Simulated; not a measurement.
## Molecular dynamics, with input and output: C$_{3}$H$_{6}$OSi (part 1 of 3)

- system: C$_{3}$H$_{6}$OSi
- method: RKS B3LYP-D4/def2-SVP

It belongs to a series of runs on one base structure; here: dynamics from the highest image of the converged band. Figures and captions count atoms from 1; the log counts them from 0 in places.

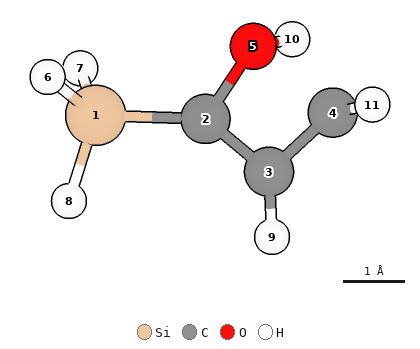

**Figure 1.** The input geometry (ball-and-stick view, seen at a tilt; atoms are numbered from 1 in the order of the input). Bond lengths as drawn: C–C 1.36 to 1.44 Å, C–H 1.09 to 1.10 Å, C–O 1.45 Å, C–Si 1.86 Å, H–O 1.07 Å and H–Si 1.49 to 1.50 Å.

Input file
```yaml
crystal:
  periodic: [false, false, false]
  atoms:
    - { symbol: Si, position_ang: [-1.77421, 0.545079, -0.189703] }
    - { symbol: C, position_ang: [0.013665, 0.126157, 0.094297] }
    - { symbol: C, position_ang: [0.776564, -0.700784, 0.862436] }
    - { symbol: C, position_ang: [1.970814, -0.637661, 0.066902] }
    - { symbol: O, position_ang: [1.061908, 0.504109, -0.834894] }
    - { symbol: H, position_ang: [-1.990859, 2.019514, -0.245655] }
    - { symbol: H, position_ang: [-2.277337, -0.039371, -1.470853] }
    - { symbol: H, position_ang: [-2.533542, -0.030509, 0.956781] }
    - { symbol: H, position_ang: [0.5399, -1.318514, 1.728967] }
    - { symbol: H, position_ang: [1.381833, -0.388767, -1.32417] }
    - { symbol: H, position_ang: [2.896562, -0.136252, 0.376492] }
basis:
  gaussian: { orbitals: def2-SVP }
hamiltonian:
  xc: b3lyp
  dispersion: d4
md:
  timestep: 0.5
  n_steps: 200
  ensemble: nve
  temperature: 300.0
  initial_velocities: maxwell_boltzmann
  seed: 5107
```

Hardware: 2 threads of AMD EPYC (Zen 4), 16 GiB of memory available, shared host.

Launched with:
```bash
dft run input.yaml --threads 2 --pin off --max-ram 3072MiB --backend cpu --events-out ev --progress --plain --runs-dir out
```

Output
```
Engine: dft, x86_64-unknown-linux-gnu
Functional definition: B3LYP
  parameter a0 = 0.2
  parameter ax = 0.72
  parameter ac = 0.81
  exchange = (1 - a0 - ax)*slater_x + ax*b88_x + a0*exact_x
  correlation = (1 - ac)*vwn_rpa_c + ac*lyp_c
1149 factors; integrals over basis functions are off by at most 3.3e-4 eV
mean field evaluation 1: about -13117.9183 eV, gradient 4.0e1 eV
mean field evaluation 2: about -13116.1947 eV, gradient 4.8e1 eV
mean field evaluation 4: about -13122.2550 eV, gradient 5.1e0 eV
mean field evaluation 8: about -13122.3337 eV, gradient 8.0e-2 eV
mean field evaluation 16: about -13122.3337 eV, gradient 2.1e-5 eV
mean field -13122.33368283 eV, -482.2368682067 hartree, gradient 2.1e-5 eV, S^2 0.000000; 0 other end points of the search recorded, 0 dependent functions left out
the calculation of the forces begins
reference -13122.33394490 eV, -482.2368778377 hartree; 23, 23 occupied and 81, 81 virtual orbitals, 1149 factors
md step     0: t =     0.00 fs  T =   300.0 K  F+E_penalty+E_count = -13122.70537312 eV  E_kin = 0.349002 eV  conserved = -13122.35637112 eV  (27 SCF iters)
these checks for a lower state are left out or cut short: starts, cluster_reference, orbital_swaps, neighbouring_geometries, increment
1149 factors; integrals over basis functions are off by at most 3.3e-4 eV
mean field -13122.32964449 eV, -482.2367198006 hartree, gradient 1.5e-5 eV, S^2 0.000000; 0 other end points of the search recorded, 0 dependent functions left out
the calculation of the forces begins
reference -13122.32990635 eV, -482.2367294237 hartree; 23, 23 occupied and 81, 81 virtual orbitals, 1149 factors
md step     1: t =     0.50 fs  T =   296.4 K  F+E_penalty+E_count = -13122.70109922 eV  E_kin = 0.344772 eV  conserved = -13122.35632713 eV  (32 SCF iters, 3 dispersion substeps)
[... from here on the SCF iterations and repeated set-up lines of each step are left out, up to the last step ...]
md step     2: t =     1.00 fs  T =   286.0 K  F+E_penalty+E_count = -13122.68889221 eV  E_kin = 0.332690 eV  conserved = -13122.35620212 eV  (32 SCF iters, 3 dispersion substeps)
md step     3: t =     1.50 fs  T =   270.5 K  F+E_penalty+E_count = -13122.67071981 eV  E_kin = 0.314686 eV  conserved = -13122.35603379 eV  (32 SCF iters, 3 dispersion substeps)
md step     4: t =     2.00 fs  T =   252.2 K  F+E_penalty+E_count = -13122.64924326 eV  E_kin = 0.293381 eV  conserved = -13122.35586237 eV  (32 SCF iters, 3 dispersion substeps)
md step     5: t =     2.50 fs  T =   233.3 K  F+E_penalty+E_count = -13122.62717685 eV  E_kin = 0.271456 eV  conserved = -13122.35572095 eV  (32 SCF iters, 3 dispersion substeps)
md step     6: t =     3.00 fs  T =   215.9 K  F+E_penalty+E_count = -13122.60674822 eV  E_kin = 0.251116 eV  conserved = -13122.35563268 eV  (32 SCF iters, 3 dispersion substeps)
md step     7: t =     3.50 fs  T =   200.9 K  F+E_penalty+E_count = -13122.58934184 eV  E_kin = 0.233738 eV  conserved = -13122.35560432 eV  (32 SCF iters, 3 dispersion substeps)
md step     8: t =     4.00 fs  T =   188.9 K  F+E_penalty+E_count = -13122.57538412 eV  E_kin = 0.219757 eV  conserved = -13122.35562753 eV  (32 SCF iters, 3 dispersion substeps)
md step     9: t =     4.50 fs  T =   179.5 K  F+E_penalty+E_count = -13122.56448129 eV  E_kin = 0.208803 eV  conserved = -13122.35567806 eV  (32 SCF iters, 3 dispersion substeps)
md step    10: t =     5.00 fs  T =   172.0 K  F+E_penalty+E_count = -13122.55581018 eV  E_kin = 0.200092 eV  conserved = -13122.35571832 eV  (32 SCF iters, 3 dispersion substeps)
md step    11: t =     5.50 fs  T =   165.9 K  F+E_penalty+E_count = -13122.54871198 eV  E_kin = 0.193007 eV  conserved = -13122.35570493 eV  (32 SCF iters, 3 dispersion substeps)
md step    12: t =     6.00 fs  T =   161.4 K  F+E_penalty+E_count = -13122.54336249 eV  E_kin = 0.187761 eV  conserved = -13122.35560191 eV  (32 SCF iters, 3 dispersion substeps)
md step    13: t =     6.50 fs  T =   159.8 K  F+E_penalty+E_count = -13122.54131763 eV  E_kin = 0.185920 eV  conserved = -13122.35539722 eV  (32 SCF iters, 3 dispersion substeps)
md step    14: t =     7.00 fs  T =   163.9 K  F+E_penalty+E_count = -13122.54573135 eV  E_kin = 0.190618 eV  conserved = -13122.35511344 eV  (32 SCF iters, 3 dispersion substeps)
md step    15: t =     7.50 fs  T =   177.4 K  F+E_penalty+E_count = -13122.56114952 eV  E_kin = 0.206349 eV  conserved = -13122.35480065 eV  (31 SCF iters, 3 dispersion substeps)
md step    16: t =     8.00 fs  T =   204.9 K  F+E_penalty+E_count = -13122.59284220 eV  E_kin = 0.238326 eV  conserved = -13122.35451592 eV  (32 SCF iters, 3 dispersion substeps)
md step    17: t =     8.50 fs  T =   250.5 K  F+E_penalty+E_count = -13122.64573310 eV  E_kin = 0.291439 eV  conserved = -13122.35429404 eV  (28 SCF iters, 3 dispersion substeps)
md step    18: t =     9.00 fs  T =   317.6 K  F+E_penalty+E_count = -13122.72360552 eV  E_kin = 0.369471 eV  conserved = -13122.35413422 eV  (31 SCF iters, 3 dispersion substeps)
md step    19: t =     9.50 fs  T =   408.5 K  F+E_penalty+E_count = -13122.82920528 eV  E_kin = 0.475175 eV  conserved = -13122.35403042 eV  (31 SCF iters, 3 dispersion substeps)
md step    20: t =    10.00 fs  T =   524.9 K  F+E_penalty+E_count = -13122.96462420 eV  E_kin = 0.610593 eV  conserved = -13122.35403107 eV  (31 SCF iters, 3 dispersion substeps)
md step    21: t =    10.50 fs  T =   667.6 K  F+E_penalty+E_count = -13123.13086858 eV  E_kin = 0.776602 eV  conserved = -13122.35426685 eV  (31 SCF iters, 3 dispersion substeps)
md step    22: t =    11.00 fs  T =   834.9 K  F+E_penalty+E_count = -13123.32619010 eV  E_kin = 0.971301 eV  conserved = -13122.35488941 eV  (31 SCF iters, 3 dispersion substeps)
md step    23: t =    11.50 fs  T =  1021.3 K  F+E_penalty+E_count = -13123.54405955 eV  E_kin = 1.188174 eV  conserved = -13122.35588525 eV  (31 SCF iters, 3 dispersion substeps)
md step    24: t =    12.00 fs  T =  1217.5 K  F+E_penalty+E_count = -13123.77326487 eV  E_kin = 1.416393 eV  conserved = -13122.35687198 eV  (31 SCF iters, 3 dispersion substeps)
md step    25: t =    12.50 fs  T =  1414.4 K  F+E_penalty+E_count = -13124.00267187 eV  E_kin = 1.645448 eV  conserved = -13122.35722362 eV  (31 SCF iters, 3 dispersion substeps)
md step    26: t =    13.00 fs  T =  1609.0 K  F+E_penalty+E_count = -13124.22862175 eV  E_kin = 1.871803 eV  conserved = -13122.35681848 eV  (31 SCF iters, 3 dispersion substeps)
md step    27: t =    13.50 fs  T =  1804.0 K  F+E_penalty+E_count = -13124.45544510 eV  E_kin = 2.098716 eV  conserved = -13122.35672901 eV  (31 SCF iters, 3 dispersion substeps)
md step    28: t =    14.00 fs  T =  1997.3 K  F+E_penalty+E_count = -13124.68184007 eV  E_kin = 2.323523 eV  conserved = -13122.35831688 eV  (31 SCF iters, 3 dispersion substeps)
md step    29: t =    14.50 fs  T =  2169.5 K  F+E_penalty+E_count = -13124.88523045 eV  E_kin = 2.523917 eV  conserved = -13122.36131385 eV  (31 SCF iters, 3 dispersion substeps)
md step    30: t =    15.00 fs  T =  2288.8 K  F+E_penalty+E_count = -13125.02653219 eV  E_kin = 2.662684 eV  conserved = -13122.36384776 eV  (31 SCF iters, 3 dispersion substeps)
md step    31: t =    15.50 fs  T =  2328.9 K  F+E_penalty+E_count = -13125.07382259 eV  E_kin = 2.709271 eV  conserved = -13122.36455202 eV  (30 SCF iters, 3 dispersion substeps)
md step    32: t =    16.00 fs  T =  2283.4 K  F+E_penalty+E_count = -13125.01981729 eV  E_kin = 2.656316 eV  conserved = -13122.36350089 eV  (31 SCF iters, 3 dispersion substeps)
md step    33: t =    16.50 fs  T =  2165.5 K  F+E_penalty+E_count = -13124.88083072 eV  E_kin = 2.519266 eV  conserved = -13122.36156425 eV  (31 SCF iters, 3 dispersion substeps)
md step    34: t =    17.00 fs  T =  1999.2 K  F+E_penalty+E_count = -13124.68523898 eV  E_kin = 2.325709 eV  conserved = -13122.35953009 eV  (31 SCF iters, 3 dispersion substeps)
md step    35: t =    17.50 fs  T =  1809.4 K  F+E_penalty+E_count = -13124.46273131 eV  E_kin = 2.104891 eV  conserved = -13122.35783988 eV  (31 SCF iters, 3 dispersion substeps)
md step    36: t =    18.00 fs  T =  1617.5 K  F+E_penalty+E_count = -13124.23835194 eV  E_kin = 1.881685 eV  conserved = -13122.35666677 eV  (28 SCF iters, 3 dispersion substeps)
md step    37: t =    18.50 fs  T =  1438.4 K  F+E_penalty+E_count = -13124.02937450 eV  E_kin = 1.673339 eV  conserved = -13122.35603568 eV  (31 SCF iters, 3 dispersion substeps)
md step    38: t =    19.00 fs  T =  1278.5 K  F+E_penalty+E_count = -13123.84309673 eV  E_kin = 1.487371 eV  conserved = -13122.35572615 eV  (32 SCF iters, 3 dispersion substeps)
md step    39: t =    19.50 fs  T =  1139.9 K  F+E_penalty+E_count = -13123.68168173 eV  E_kin = 1.326106 eV  conserved = -13122.35557545 eV  (32 SCF iters, 3 dispersion substeps)
md step    40: t =    20.00 fs  T =  1023.9 K  F+E_penalty+E_count = -13123.54668097 eV  E_kin = 1.191158 eV  conserved = -13122.35552335 eV  (32 SCF iters, 3 dispersion substeps)
md step    41: t =    20.50 fs  T =   931.2 K  F+E_penalty+E_count = -13123.43882244 eV  E_kin = 1.083332 eV  conserved = -13122.35549009 eV  (31 SCF iters, 3 dispersion substeps)
md step    42: t =    21.00 fs  T =   862.3 K  F+E_penalty+E_count = -13123.35856034 eV  E_kin = 1.003131 eV  conserved = -13122.35542967 eV  (32 SCF iters, 3 dispersion substeps)
md step    43: t =    21.50 fs  T =   817.8 K  F+E_penalty+E_count = -13123.30671974 eV  E_kin = 0.951379 eV  conserved = -13122.35534041 eV  (32 SCF iters, 3 dispersion substeps)
md step    44: t =    22.00 fs  T =   798.8 K  F+E_penalty+E_count = -13123.28457079 eV  E_kin = 0.929322 eV  conserved = -13122.35524911 eV  (32 SCF iters, 3 dispersion substeps)
md step    45: t =    22.50 fs  T =   806.6 K  F+E_penalty+E_count = -13123.29349372 eV  E_kin = 0.938294 eV  conserved = -13122.35519973 eV  (32 SCF iters, 3 dispersion substeps)
md step    46: t =    23.00 fs  T =   841.6 K  F+E_penalty+E_count = -13123.33433348 eV  E_kin = 0.979080 eV  conserved = -13122.35525372 eV  (32 SCF iters, 3 dispersion substeps)
md step    47: t =    23.50 fs  T =   903.7 K  F+E_penalty+E_count = -13123.40670825 eV  E_kin = 1.051283 eV  conserved = -13122.35542516 eV  (31 SCF iters, 3 dispersion substeps)
md step    48: t =    24.00 fs  T =   992.2 K  F+E_penalty+E_count = -13123.51014045 eV  E_kin = 1.154240 eV  conserved = -13122.35590024 eV  (31 SCF iters, 3 dispersion substeps)
md step    49: t =    24.50 fs  T =  1102.2 K  F+E_penalty+E_count = -13123.63925079 eV  E_kin = 1.282203 eV  conserved = -13122.35704746 eV  (31 SCF iters, 3 dispersion substeps)
md step    50: t =    25.00 fs  T =  1218.8 K  F+E_penalty+E_count = -13123.77709154 eV  E_kin = 1.417934 eV  conserved = -13122.35915705 eV  (31 SCF iters, 3 dispersion substeps)
md step    51: t =    25.50 fs  T =  1316.2 K  F+E_penalty+E_count = -13123.89381252 eV  E_kin = 1.531206 eV  conserved = -13122.36260653 eV  (30 SCF iters, 3 dispersion substeps)
md step    52: t =    26.00 fs  T =  1354.8 K  F+E_penalty+E_count = -13123.94340482 eV  E_kin = 1.576148 eV  conserved = -13122.36725681 eV  (30 SCF iters, 3 dispersion substeps)
md step    53: t =    26.50 fs  T =  1287.9 K  F+E_penalty+E_count = -13123.86935699 eV  E_kin = 1.498311 eV  conserved = -13122.37104616 eV  (30 SCF iters, 3 dispersion substeps)
md step    54: t =    27.00 fs  T =  1092.7 K  F+E_penalty+E_count = -13123.63986861 eV  E_kin = 1.271194 eV  conserved = -13122.36867485 eV  (27 SCF iters, 3 dispersion substeps)
md step    55: t =    27.50 fs  T =   831.7 K  F+E_penalty+E_count = -13123.32327906 eV  E_kin = 0.967566 eV  conserved = -13122.35571274 eV  (30 SCF iters, 3 dispersion substeps)
md step    56: t =    28.00 fs  T =   679.6 K  F+E_penalty+E_count = -13123.13187483 eV  E_kin = 0.790659 eV  conserved = -13122.34121538 eV  (31 SCF iters, 3 dispersion substeps)
md step    57: t =    28.50 fs  T =   800.7 K  F+E_penalty+E_count = -13123.27554676 eV  E_kin = 0.931454 eV  conserved = -13122.34409259 eV  (30 SCF iters, 3 dispersion substeps)
md step    58: t =    29.00 fs  T =  1161.0 K  F+E_penalty+E_count = -13123.71211696 eV  E_kin = 1.350594 eV  conserved = -13122.36152320 eV  (30 SCF iters, 3 dispersion substeps)
md step    59: t =    29.50 fs  T =  1558.0 K  F+E_penalty+E_count = -13124.18608990 eV  E_kin = 1.812463 eV  conserved = -13122.37362715 eV  (30 SCF iters, 3 dispersion substeps)
md step    60: t =    30.00 fs  T =  1824.1 K  F+E_penalty+E_count = -13124.49630826 eV  E_kin = 2.122030 eV  conserved = -13122.37427845 eV  (30 SCF iters, 3 dispersion substeps)
md step    61: t =    30.50 fs  T =  1919.4 K  F+E_penalty+E_count = -13124.60221510 eV  E_kin = 2.232887 eV  conserved = -13122.36932793 eV  (30 SCF iters, 3 dispersion substeps)
md step    62: t =    31.00 fs  T =  1884.0 K  F+E_penalty+E_count = -13124.55576021 eV  E_kin = 2.191739 eV  conserved = -13122.36402168 eV  (29 SCF iters, 3 dispersion substeps)
md step    63: t =    31.50 fs  T =  1774.8 K  F+E_penalty+E_count = -13124.42489594 eV  E_kin = 2.064737 eV  conserved = -13122.36015901 eV  (29 SCF iters, 3 dispersion substeps)
md step    64: t =    32.00 fs  T =  1637.5 K  F+E_penalty+E_count = -13124.26277226 eV  E_kin = 1.905015 eV  conserved = -13122.35775724 eV  (30 SCF iters, 3 dispersion substeps)
md step    65: t =    32.50 fs  T =  1502.6 K  F+E_penalty+E_count = -13124.10451168 eV  E_kin = 1.747984 eV  conserved = -13122.35652778 eV  (29 SCF iters, 3 dispersion substeps)
md step    66: t =    33.00 fs  T =  1383.3 K  F+E_penalty+E_count = -13123.96518453 eV  E_kin = 1.609251 eV  conserved = -13122.35593356 eV  (30 SCF iters, 3 dispersion substeps)
md step    67: t =    33.50 fs  T =  1283.9 K  F+E_penalty+E_count = -13123.84926876 eV  E_kin = 1.493602 eV  conserved = -13122.35566627 eV  (30 SCF iters, 3 dispersion substeps)
md step    68: t =    34.00 fs  T =  1208.3 K  F+E_penalty+E_count = -13123.76136953 eV  E_kin = 1.405683 eV  conserved = -13122.35568631 eV  (31 SCF iters, 3 dispersion substeps)
md step    69: t =    34.50 fs  T =  1156.6 K  F+E_penalty+E_count = -13123.70130573 eV  E_kin = 1.345475 eV  conserved = -13122.35583060 eV  (31 SCF iters, 3 dispersion substeps)
md step    70: t =    35.00 fs  T =  1126.6 K  F+E_penalty+E_count = -13123.66656551 eV  E_kin = 1.310564 eV  conserved = -13122.35600126 eV  (31 SCF iters, 3 dispersion substeps)
md step    71: t =    35.50 fs  T =  1115.9 K  F+E_penalty+E_count = -13123.65436276 eV  E_kin = 1.298226 eV  conserved = -13122.35613673 eV  (31 SCF iters, 3 dispersion substeps)
md step    72: t =    36.00 fs  T =  1123.0 K  F+E_penalty+E_count = -13123.66262475 eV  E_kin = 1.306428 eV  conserved = -13122.35619629 eV  (27 SCF iters, 3 dispersion substeps)
md step    73: t =    36.50 fs  T =  1147.1 K  F+E_penalty+E_count = -13123.69061908 eV  E_kin = 1.334457 eV  conserved = -13122.35616190 eV  (31 SCF iters, 3 dispersion substeps)
md step    74: t =    37.00 fs  T =  1189.0 K  F+E_penalty+E_count = -13123.73923826 eV  E_kin = 1.383184 eV  conserved = -13122.35605377 eV  (30 SCF iters, 3 dispersion substeps)
md step    75: t =    37.50 fs  T =  1250.4 K  F+E_penalty+E_count = -13123.81059595 eV  E_kin = 1.454636 eV  conserved = -13122.35596041 eV  (30 SCF iters, 3 dispersion substeps)
md step    76: t =    38.00 fs  T =  1332.4 K  F+E_penalty+E_count = -13123.90607582 eV  E_kin = 1.550014 eV  conserved = -13122.35606190 eV  (30 SCF iters, 3 dispersion substeps)
md step    77: t =    38.50 fs  T =  1432.8 K  F+E_penalty+E_count = -13124.02330407 eV  E_kin = 1.666828 eV  conserved = -13122.35647599 eV  (30 SCF iters, 3 dispersion substeps)
md step    78: t =    39.00 fs  T =  1549.4 K  F+E_penalty+E_count = -13124.15993428 eV  E_kin = 1.802486 eV  conserved = -13122.35744786 eV  (30 SCF iters, 3 dispersion substeps)
md step    79: t =    39.50 fs  T =  1672.8 K  F+E_penalty+E_count = -13124.30551788 eV  E_kin = 1.946062 eV  conserved = -13122.35945629 eV  (30 SCF iters, 3 dispersion substeps)
md step    80: t =    40.00 fs  T =  1777.4 K  F+E_penalty+E_count = -13124.43043481 eV  E_kin = 2.067709 eV  conserved = -13122.36272577 eV  (30 SCF iters, 3 dispersion substeps)
md step    81: t =    40.50 fs  T =  1824.2 K  F+E_penalty+E_count = -13124.48936797 eV  E_kin = 2.122143 eV  conserved = -13122.36722544 eV  (29 SCF iters, 3 dispersion substeps)
md step    82: t =    41.00 fs  T =  1764.2 K  F+E_penalty+E_count = -13124.42404854 eV  E_kin = 2.052372 eV  conserved = -13122.37167660 eV  (30 SCF iters, 3 dispersion substeps)
md step    83: t =    41.50 fs  T =  1558.2 K  F+E_penalty+E_count = -13124.18495733 eV  E_kin = 1.812699 eV  conserved = -13122.37225870 eV  (29 SCF iters, 3 dispersion substeps)
md step    84: t =    42.00 fs  T =  1224.0 K  F+E_penalty+E_count = -13123.78785670 eV  E_kin = 1.423966 eV  conserved = -13122.36389032 eV  (29 SCF iters, 3 dispersion substeps)
md step    85: t =    42.50 fs  T =   884.2 K  F+E_penalty+E_count = -13123.37729101 eV  E_kin = 1.028647 eV  conserved = -13122.34864428 eV  (29 SCF iters, 3 dispersion substeps)
md step    86: t =    43.00 fs  T =   721.5 K  F+E_penalty+E_count = -13123.18065651 eV  E_kin = 0.839374 eV  conserved = -13122.34128261 eV  (29 SCF iters, 3 dispersion substeps)
md step    87: t =    43.50 fs  T =   819.6 K  F+E_penalty+E_count = -13123.30368746 eV  E_kin = 0.953529 eV  conserved = -13122.35015829 eV  (30 SCF iters, 3 dispersion substeps)
md step    88: t =    44.00 fs  T =  1080.7 K  F+E_penalty+E_count = -13123.62045241 eV  E_kin = 1.257259 eV  conserved = -13122.36319380 eV  (31 SCF iters, 3 dispersion substeps)
md step    89: t =    44.50 fs  T =  1341.3 K  F+E_penalty+E_count = -13123.92924013 eV  E_kin = 1.560406 eV  conserved = -13122.36883391 eV  (31 SCF iters, 3 dispersion substeps)
md step    90: t =    45.00 fs  T =  1507.3 K  F+E_penalty+E_count = -13124.12125740 eV  E_kin = 1.753544 eV  conserved = -13122.36771314 eV  (30 SCF iters, 3 dispersion substeps)
md step    91: t =    45.50 fs  T =  1569.0 K  F+E_penalty+E_count = -13124.18967444 eV  E_kin = 1.825325 eV  conserved = -13122.36434932 eV  (27 SCF iters, 3 dispersion substeps)
md step    92: t =    46.00 fs  T =  1555.0 K  F+E_penalty+E_count = -13124.17032846 eV  E_kin = 1.809037 eV  conserved = -13122.36129181 eV  (29 SCF iters, 3 dispersion substeps)
md step    93: t =    46.50 fs  T =  1498.0 K  F+E_penalty+E_count = -13124.10185145 eV  E_kin = 1.742729 eV  conserved = -13122.35912218 eV  (30 SCF iters, 3 dispersion substeps)
md step    94: t =    47.00 fs  T =  1423.6 K  F+E_penalty+E_count = -13124.01378048 eV  E_kin = 1.656114 eV  conserved = -13122.35766691 eV  (31 SCF iters, 3 dispersion substeps)
md step    95: t =    47.50 fs  T =  1350.0 K  F+E_penalty+E_count = -13123.92713683 eV  E_kin = 1.570458 eV  conserved = -13122.35667867 eV  (31 SCF iters, 3 dispersion substeps)
md step    96: t =    48.00 fs  T =  1289.7 K  F+E_penalty+E_count = -13123.85636561 eV  E_kin = 1.500370 eV  conserved = -13122.35599567 eV  (31 SCF iters, 3 dispersion substeps)
md step    97: t =    48.50 fs  T =  1250.7 K  F+E_penalty+E_count = -13123.81049852 eV  E_kin = 1.454984 eV  conserved = -13122.35551430 eV  (30 SCF iters, 3 dispersion substeps)
md step    98: t =    49.00 fs  T =  1238.4 K  F+E_penalty+E_count = -13123.79590499 eV  E_kin = 1.440669 eV  conserved = -13122.35523602 eV  (30 SCF iters, 3 dispersion substeps)
md step    99: t =    49.50 fs  T =  1256.3 K  F+E_penalty+E_count = -13123.81664754 eV  E_kin = 1.461469 eV  conserved = -13122.35517851 eV  (30 SCF iters, 3 dispersion substeps)
md step   100: t =    50.00 fs  T =  1305.1 K  F+E_penalty+E_count = -13123.87356321 eV  E_kin = 1.518253 eV  conserved = -13122.35530982 eV  (29 SCF iters, 3 dispersion substeps)
md step   101: t =    50.50 fs  T =  1383.2 K  F+E_penalty+E_count = -13123.96464698 eV  E_kin = 1.609074 eV  conserved = -13122.35557282 eV  (30 SCF iters, 3 dispersion substeps)
```

The B3LYP-D4/def2-SVP dynamics run behind this (11 atoms in its input) needed 5.2 min of wall time on 2 threads of AMD EPYC 9R14 (Zen 4). The machine was shared, so the time is rough. The program was a development build.
